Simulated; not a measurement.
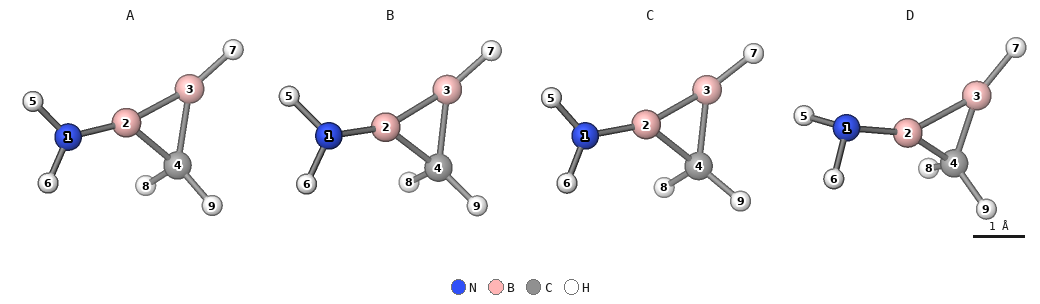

4 geometries from one relaxation of CH$_{5}$B$_{2}$N, in shuffled order. The picture is a ball-and-stick view, seen at a tilt.

The run prepares the start of a later molecular dynamics calculation, from a guessed geometry.

The calculation used RKS PBE0/STO-3G. Settings: no spin polarisation; force threshold 0.02 eV/Å; at most 40 steps.

Question: Put them in the order of the run, from the start to the converged end.

Answer: D, B, A, C. They are steps 0, 3, 5, 16, at +2.425 eV, +0.345 eV, +0.148 eV relative to the last. The energy falls by 2.425 eV in 15 accepted moves (16 points after the start). Largest force component: 4.9 eV/Å at the start, 0.018 eV/Å at the end. The line search rejected the trial step at point 13 of the run, counted from 0. The forces were under the threshold at step 14 (counted from 0), but the run went on from there. The largest move after the best rigid fit is that of H5, 0.68 Å. Largest moves by element: H 0.68 Å, N 0.35 Å, B 0.24 Å, C 0.12 Å. Some distances before and after: B2–B3 1.719 → 1.562 Å, N1–B2 1.463 → 1.370 Å, B3–C4 1.445 → 1.524 Å, C4–H9 1.167 → 1.095 Å. Among the angles between lasting bonds that change: B2–C4–H9 114.8° → 136.7°, N1–B2–C4 155.8° → 137.5°, C4–B3–H7 151.6° → 134.3°.

Limits of the set-up: STO-3G is a minimal basis, so the numbers are rough.

Timing: the PBE0/STO-3G relaxation behind this (9 atoms in its input) took 45 s of wall time on one thread of Intel Xeon Platinum 8259CL (Skylake/Cascade Lake). The command was `dft run input.yaml --threads 1 --pin off --max-ram 2048MiB --backend cpu --events-out ev --progress --plain --runs-dir out`. The host was shared, so the time is rough. The program was a development build.
